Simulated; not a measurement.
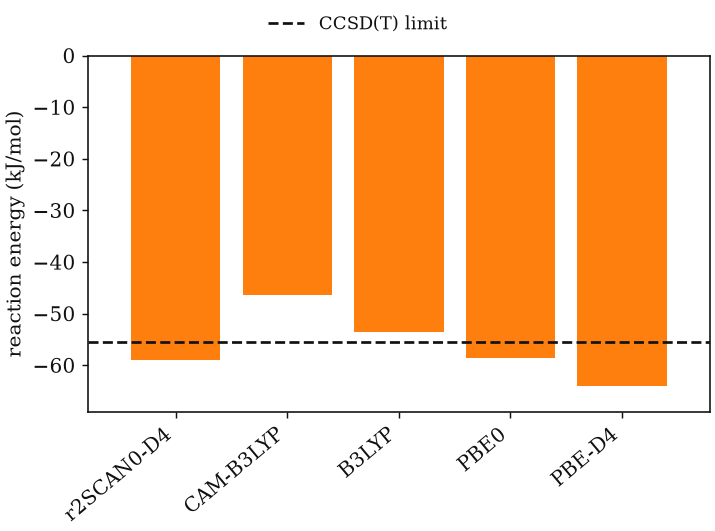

Electronic reaction energy of SnNH₂F ([NH2][Sn][F]) [singlet] + CH₄S (CS) → CH₃FSSn (C[S][Sn][F]) [singlet] + NH₃ (N) (SMILES in brackets) at several levels (functionals in def2-TZVPP unless a basis is named), isolated molecules at PBE0-D4 triple-zeta geometries, minima by their frequencies, no zero-point or thermal terms. The line is frozen-core CCSD(T) at the basis limit (MP2 extrapolated from triple and quadruple zeta, plus CCSD(T) less MP2 in a smaller set). No dispersion term is added to CAM-B3LYP, B3LYP and PBE0. Core potentials past Kr. The limit lies 4.3 kJ/mol from CCSD(T)/def2-TZVPP, so the line itself is uncertain by a part of that.

> What do zero-point energy and temperature add?

Zero-point change 6.9 kJ/mol; at 298.15 K and 1 bar the CCSD(T) limit plus thermal terms gives an enthalpy of reaction of −46.1 and a free energy of −41.7 kJ/mol (harmonic PBE0-D4 modes, ideal gas).

> Which level comes closest to the line (CCSD(T) limit), and which misses most?

Closest B3LYP (−53.5 kJ/mol), against −55.4 kJ/mol; farthest CAM-B3LYP (−46.4 kJ/mol).

Note: outer-core shells are correlated without core-valence functions, which makes the correlated values less sure; spin-orbit coupling is left out, and with Sn it can shift these values; one conformer of each flexible molecule.
